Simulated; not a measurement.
# N vacancy in BN: how the atoms around it move

An N vacancy in BN, a crystal with space group F4̄3m: charge state +1, in a supercell of 53 atoms. The atoms were relaxed with r²SCAN.

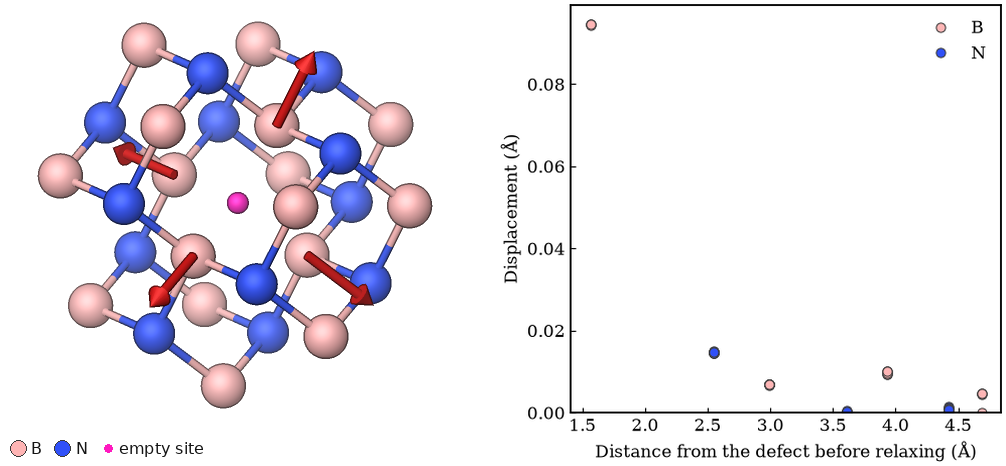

Left: the surroundings of the defect before relaxing, with arrows 16 times as long as the displacements. Right: how far each atom moves.

The nearest neighbours of the empty site are four B. Their distance from it grows from 1.56 to 1.66 Å on average. The largest displacement is 0.09 Å; beyond 3.8 Å, half the shortest distance between a defect and its periodic image, no atom moves by more than 0.02 Å.

The run (relaxation of atoms, r2SCAN, B27N26, 53 atoms, charge +1, k-mesh 2×2×2, cutoff 500 eV) took 50 s on 4 threads of Arm Neoverse V2, shared host.
